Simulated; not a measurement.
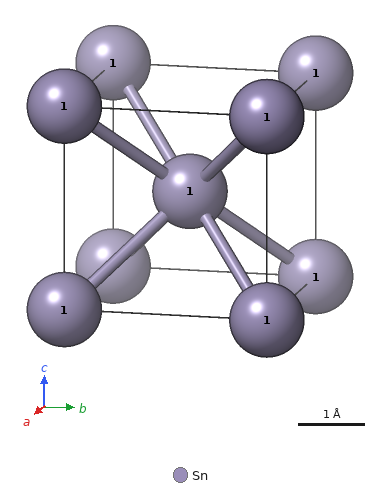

**Figure 1.** The structure (ball-and-stick view of the cell 2 times as large as that of the calculation, set on its symmetry axes, seen slightly off an axis; atoms are numbered from 1 in the order of the input). Near neighbours in the crystal (not all of them lie inside the picture): Sn has 8 Sn at 2.77 Å.

# Sn: single-point calculation

- system: Sn (1 atom in the cell)
- method: DFT, PBE, PAW with the program's default frozen-core files, scalar-relativistic, no spin polarisation

Its volume is 0.60 times that of the source entry. It belongs to a series of runs on one base structure; here: volume scaled by 0.596, to set the pressure. Figures and captions count atoms from 1; the log counts them from 0 in places.

Output
```
Engine: dft, aarch64-unknown-linux-gnu
Pseudopotentials: kind: paw
Pseudopotential: Sn, paw, valence charge 14, recommended cutoff 420 eV (normal), Sn.paw
Functional definition: PBE
  parameter kappa = 0.804
  parameter beta = 0.06672455060314922
  exchange = pbe_x(kappa = kappa, mu = beta*pi^2/3)
  correlation = pbe_c(beta = beta)
Crystal: 1 atoms, lattice volume = 16.448 Å³
Basis set: ecut = 420 eV, 321 PW (Γ), exchange–correlation on 40×40×40 points (8 copies of the dense FFT grid, shifted against one another)
Bands: 11, of which v1, the nominal top of the filled ones, is band 7 counted from 1 (6 counted from 0)
Symmetry: 48 space group operations
Space group: Im-3m (ITA 229), of the structure as read, at distance tolerance 2.5e-5 Å
k-points: 165 of 4913
Non-local potential: Sn, projectors of the file, l = 0: 2, l = 1: 2, l = 2: 2, l = 3: 2
PAW form: soft (Blöchl's): semilocal exchange-correlation on the pseudo side does not see the compensation charge
PAW one-centre angular grid: Sn, 590 points (default); XC on 64 Gauss nodes
Initial density: superposition of atomic densities (neutral atoms: chi_scale 0, normalization atom), corrected by the library's trained network
Initial wavefunctions: pseudopotential atomic-orbital guess
Functional: x = pbe(κ = 0.804, μ = 0.2195149727645171), c = pbe(β = 0.06672455060314922)
SCF iter   1: F=—  HF=-6022.321455 eV  |F-HF|=—  |Δ(HF+E_count)|=         —  Δρ=2.14e-3  dr2=4.76e-4  ethr=1.77e-3  ⟨swp⟩=5.5  Hψ=10868  notcnv=0
preconditioner: auto → none  [metal: Δε(μ)=0.061 eV  Ē_g=26.392 eV  σ=0.080 eV  W_gap=0.19  n_scr=0 (ndim 8)  ℏωp=34.3 eV  f_vac=0.000  D(μ)=0.43/eV (n_scr^D=0)]
SCF iter   2: F=—  HF=-6022.321026 eV  |F-HF|=—  |Δ(HF+E_count)|=   4.29e-4  Δρ=1.05e-3  dr2=1.06e-4  ethr=3.40e-6  ⟨swp⟩=2.3  Hψ=3890  notcnv=0
SCF iter   3: F=—  HF=-6022.321069 eV  |F-HF|=—  |Δ(HF+E_count)|=   4.25e-5  Δρ=3.32e-4  dr2=1.21e-5  ethr=7.58e-7  ⟨swp⟩=2.0  Hψ=2780  notcnv=0  defer=1
SCF iter   4: F=—  HF=-6022.321063 eV  |F-HF|=—  |Δ(HF+E_count)|=   5.40e-6  Δρ=1.95e-4  dr2=3.86e-6  ethr=8.66e-8  ⟨swp⟩=2.0  Hψ=2608  notcnv=0  defer=1
SCF iter   5: F=—  HF=-6022.321062 eV  |F-HF|=—  |Δ(HF+E_count)|=   1.90e-6  Δρ=7.76e-5  dr2=5.99e-7  ethr=2.76e-8  ⟨swp⟩=2.0  Hψ=2935  notcnv=0
SCF iter   6: F=—  HF=-6022.321061 eV  |F-HF|=—  |Δ(HF+E_count)|=   3.44e-7  Δρ=3.28e-5  dr2=1.07e-7  ethr=4.28e-9  ⟨swp⟩=2.7  Hψ=3137  notcnv=0  defer=1
SCF iter   7: F=-6022.321061 eV  HF=-6022.321061 eV  |F-HF|=3.90e-9  |Δ(HF+E_count)|=   7.16e-8  Δρ=5.58e-6  dr2=3.02e-9  ethr=7.14e-10  ⟨swp⟩=4.8  Hψ=6370  notcnv=0
SCF 1 converged in 7 iterations: F = -6022.321061 eV  dr2 = 3.02e-9
  greatest PAW one-centre occupation: 0.991 electrons in one spin orbital (limit 2), on the Sn atom at site 0 (counted from 0), in its partial waves of l = 2
```

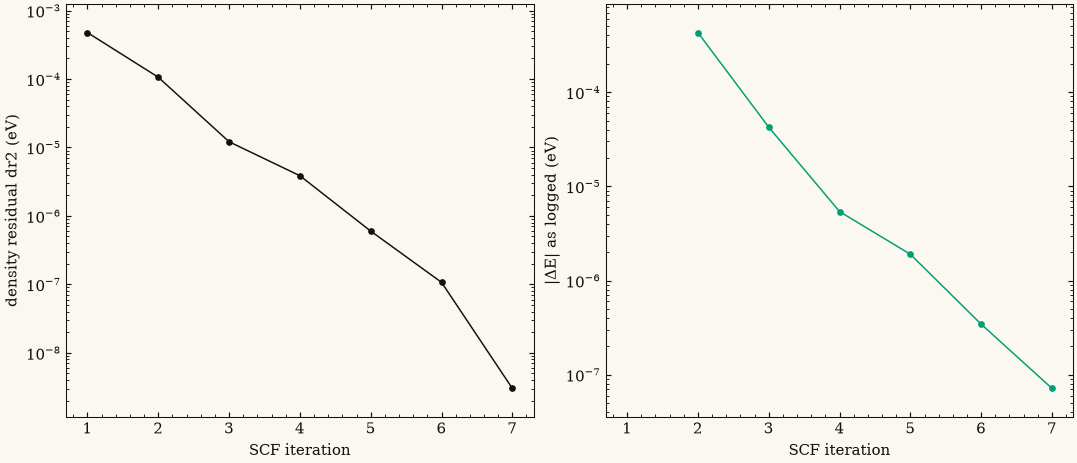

**Figure 2.** Convergence of the self-consistent field: density residual dr2 and size of the energy change against the SCF iteration. The residual falls at every step.

```
SCF converged after 7 iterations
Free energy (F): -6022.321061 eV
Harris-Foulkes:  -6022.321061 eV  (|F-HF|=3.90e-9)
Internal energy: -6022.312084 eV  (E = F + TS)
E sigma→0 (E₀):  -6022.316573 eV
Entropy (-TS):   -0.008977 eV (-8.977 meV/atom)
Fermi energy:    20.465497 eV
--- Per-component energies (eV) ---
  E_band       = 40.432203
  E_kinetic    = 197.063507
  E_local      = -454.962300  (includes V_loc(G=0)·N_el)
  E_nonlocal   = -31.469756
  E_hartree    = 393.623887
  E_xc         = -387.400237
  E_vxc        = -102.515864  (∫ρ·V_xc dr)
  E_paw        = -4136.376339  (= ΣΔE_a)
  E_vpaw       = -354.933295  (= ΣTr[D̂ρ^β])
  E_aug_tail   = -0.000000  (compensation charges beyond the density's cutoff)
  E_ewald      = -1602.790846
  E_smearing   = -0.008977  (= −TS)
  E_closure    = 0.000000  (closes the sum)
  Σ components = -6022.321061   (vs F -6022.321061, Δ=0.00e0)
--- Forces (eV/Å), atoms counted from 1 ---
  atom   1  Sn    -0.00000000    -0.00000000     0.00000000
  max |Σ_I F_I| component: 4.93e-32 eV/Å
--- Stress (GPa, compression-positive) ---
       86.617279       0.000000      -0.000000
       -0.000000      86.617279      -0.000000
       -0.000000       0.000000      86.617279
  P = ⅓ Tr σ = 86.6173 GPa (866.173 kbar)
--- Band table (eV; the first three rows and the last of 165) ---
  k-point 0: bands = ["-2.0011", "-2.0011", "-2.0011", "-1.4408", "-1.4408", "4.6077", "33.0478", "33.0478", "33.0478", "34.4281", "34.4281"]
  k-point 1: bands = ["-2.0091", "-1.9943", "-1.9723", "-1.4494", "-1.4410", "4.7205", "32.0436", "32.8488", "32.9002", "33.6282", "33.6738"]
  k-point 2: bands = ["-2.0319", "-1.9781", "-1.8890", "-1.4724", "-1.4415", "5.0619", "29.4776", "31.9002", "32.1543", "32.5447", "33.1962"]
  k-point 164: bands = ["-2.2368", "-2.2302", "-1.1870", "-1.1870", "-1.1829", "18.5018", "19.2664", "19.2664", "22.2877", "24.3357", "24.7506"]
```

This output came from the following input.

The input
```yaml
crystal:
  lattice:
    - [-1.6020679864, 1.6020679864, 1.6020679864]
    - [1.6020679864, -1.6020679864, 1.6020679864]
    - [1.6020679864, 1.6020679864, -1.6020679864]
  atoms:
    - { symbol: Sn, position: [0.0, 0.0, 0.0] }
kpoints:
  mp_grid: { grid: [17, 17, 17] }
scf:
  occupations: { method: fermi_dirac, width: 0.08 }
hamiltonian:
  xc: pbe
  pseudopotentials: { kind: paw }
output:
  forces: true
  stress: true
  eigenvalues: true
```

Launch command:
```bash
dft run input.yaml --threads 1 --pin off --max-ram 3584MiB --backend cpu --events-out ev --progress --plain --runs-dir out
```

Results in brief

```csv
quantity,value
outcome,converged
space group (tolerance 0.01 Å),Im-3m (229)
electrons treated,14
free energy,−6022.3211 eV
Fermi energy,20.465 eV
pressure,86.62 GPa
largest force (length of the vector),under 0.001 eV/Å
hardware,"1 thread of Arm Neoverse V2, 112 GiB of memory available, shared host"
wall time,1.6 s
peak memory,0.29 GiB
```

Notes

The cell is under a pressure of 87 GPa at this level, so it is not at its equilibrium volume.
